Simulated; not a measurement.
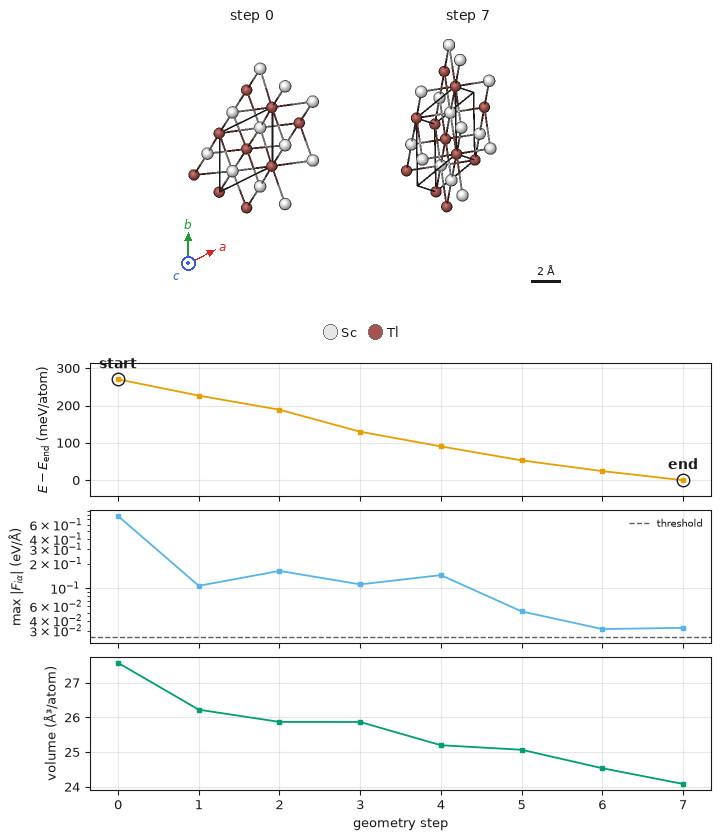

First and last geometry of a relaxation of solid ScTl (a generated structure, set up in P1) (coarse preliminary run), with the history of the run. The picture is a ball-and-stick view of the cell of the calculation, reduced to other axes, seen along the c axis. Lengths and directions refer to the drawn axes.

All numbers below come from DFT PBE, scalar-relativistic, plane waves, PAW.

Input
```yaml
crystal:
  lattice:
    - [0.0737379202, -3.0106119242, -3.0823036831]
    - [-2.8857109862, 0.0286514361, -3.037217199]
    - [3.0492069644, 3.03884845, -6.2665818122]
  atoms:
    - { symbol: Sc, position: [0.2441640106, 0.2631742754, 0.2532541654] }
    - { symbol: Sc, position: [0.7528029753, 0.7251776227, 0.7573970227] }
    - { symbol: Tl, position: [0.5033894317, 0.4910849815, 0.4966924158] }
    - { symbol: Tl, position: [0.9996435825, 0.0205631204, -0.0073436038] }
basis:
  ecutwfc: 420
kpoints:
  mp_grid: { grid: [6, 6, 6] }
hamiltonian:
  xc: pbe
scf:
  occupations: { method: gaussian, width: 0.2 }
  lower_state_search: "off"
output:
  forces: true
  stress: true
  eigenvalues: true
relax:
  adjacent_minimum: "off"
  f_tol: 0.025
  max_steps: 60
  cell: { stress_tol: 0.25 }
```

Run as
```bash
dft run input.yaml --threads 1 --pin off --max-ram 2560MiB --backend cpu --events-out ev --progress --plain --runs-dir out
```

Did the run converge, and what did it change?

Answer. The run was cut off at its time limit before the relaxation converged, so the last structure is only a point on the way. The atom that moves furthest relative to the cell is Sc2 (0.093 Å along [−2 0 −1]). Largest moves by element: Sc 0.093 Å, Tl 0.081 Å. The volume changes by −12.7 %, with a 4.190 → 3.518 Å (−16.0 %), b 4.242 → 4.909 Å (+15.7 %), c 7.397 → 7.828 Å (+5.8 %), α 74.2° → 70.0°, β 76.5° → 87.3°, γ 61.5° → 51.2°. Some distances before and after: Sc2–Tl4 2.771 → 3.046 Å, Sc2–Tl4 (another image) 3.134 → 3.050 Å, Sc1–Tl3 2.977 → 3.048 Å, Sc2–Tl4 (another image) 2.997 → 3.063 Å. Bond angles that change, for instance: Tl3–Sc2–Tl4 89.3° → 110.0°, Sc1–Tl4–Sc2 89.5° → 110.0°, Tl4–Sc2–Tl4 90.2° → 70.5°. The space group stays P1 (No. 1). After 7 geometry steps the energy has fallen by 270 meV per atom. Largest force component: 0.77 eV/Å at the start, 0.033 eV/Å at the end. The pressure goes from −1.16 to 0.39 GPa. Cost: 3.8 min on 1 thread of Intel(R) Xeon(R) Platinum 8375C CPU @ 2.90GHz (Ice Lake), on a shared host, peak memory 0.6 GiB.
